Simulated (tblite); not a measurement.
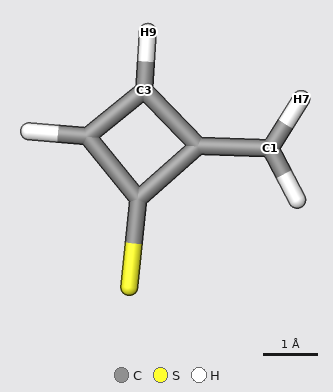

C5H4S (charge −1, multiplicity 2), before the relaxation. A stick model, seen face on.

Level of theory: GFN2-xTB geometry optimisation, gas phase (tblite 0.8.0).

```xyz
10

C     1.7099    0.4396    0.2621
C     0.4181    0.1345    0.0639
C    -0.8444    0.7642    0.3391
C    -1.5961   -0.2444   -0.1810
C    -0.3500   -1.0127   -0.4856
S    -0.0254   -2.4691   -1.1775
H     1.9849    1.3835    0.7138
H     2.4682   -0.2592   -0.0439
H    -1.1012    1.7203    0.7827
H    -2.6551   -0.4519   -0.2963
```

> What does the optimiser find from here?

Over 28 geometry steps the energy falls by 5.08 kcal/mol. H7 moves most after the best rigid fit: 0.076 Å. Largest moves by element: H 0.076 Å, C 0.061 Å, S 0.033 Å. Near-neighbour distances that change, for instance: C4–C5 1.495 → 1.402 Å, C3–C4 1.361 → 1.413 Å, C2–C5 1.486 → 1.518 Å, C5–S6 1.645 → 1.672 Å. Bond angles that change, for instance: C2–C3–C4 95.0° → 90.9°, H7–C1–H8 120.4° → 116.6°, C3–C4–C5 89.9° → 93.4°. Cost: 0.12 s on 1 thread of Arm Neoverse V1, on a shared host.

Step by step:

```json
{"step": "0", "E − E(0), kcal/mol": "0.00"}
{"step": "1", "E − E(0), kcal/mol": "-3.37"}
{"step": "2", "E − E(0), kcal/mol": "-4.33"}
{"step": "3", "E − E(0), kcal/mol": "-4.77"}
{"step": "4", "E − E(0), kcal/mol": "-4.84"}
{"step": "5", "E − E(0), kcal/mol": "-4.91"}
{"step": "6", "E − E(0), kcal/mol": "-4.94"}
{"step": "7", "E − E(0), kcal/mol": "-4.96"}
{"step": "8", "E − E(0), kcal/mol": "-4.98"}
{"step": "9", "E − E(0), kcal/mol": "-5.00"}
{"step": "10", "E − E(0), kcal/mol": "-5.01"}
{"step": "11", "E − E(0), kcal/mol": "-5.02"}
{"step": "12", "E − E(0), kcal/mol": "-5.03"}
{"step": "13", "E − E(0), kcal/mol": "-5.03"}
{"step": "14", "E − E(0), kcal/mol": "-5.04"}
{"step": "15", "E − E(0), kcal/mol": "-5.05"}
{"step": "16", "E − E(0), kcal/mol": "-5.06"}
{"step": "17", "E − E(0), kcal/mol": "-5.06"}
{"step": "18", "E − E(0), kcal/mol": "-5.06"}
{"step": "19", "E − E(0), kcal/mol": "-5.07"}
{"step": "20", "E − E(0), kcal/mol": "-5.07"}
{"step": "21", "E − E(0), kcal/mol": "-5.08"}
{"step": "22", "E − E(0), kcal/mol": "-5.08"}
{"step": "23", "E − E(0), kcal/mol": "-5.08"}
{"step": "24", "E − E(0), kcal/mol": "-5.08"}
{"step": "25", "E − E(0), kcal/mol": "-5.08"}
{"step": "26", "E − E(0), kcal/mol": "-5.08"}
{"step": "27", "E − E(0), kcal/mol": "-5.08"}
{"step": "28", "E − E(0), kcal/mol": "-5.08"}
```

Final geometry:

```xyz
10

C     1.6948    0.4245    0.2520
C     0.4025    0.1685    0.0904
C    -0.8650    0.8176    0.3588
C    -1.5672   -0.2808   -0.1854
C    -0.3949   -0.9888   -0.4845
S     0.0053   -2.4600   -1.1706
H     2.0488    1.3443    0.7008
H     2.4475   -0.2821   -0.0598
H    -1.1462    1.7592    0.7963
H    -2.6167   -0.4976   -0.3208
```

The end point in the same view:

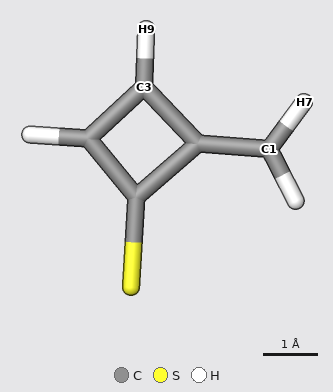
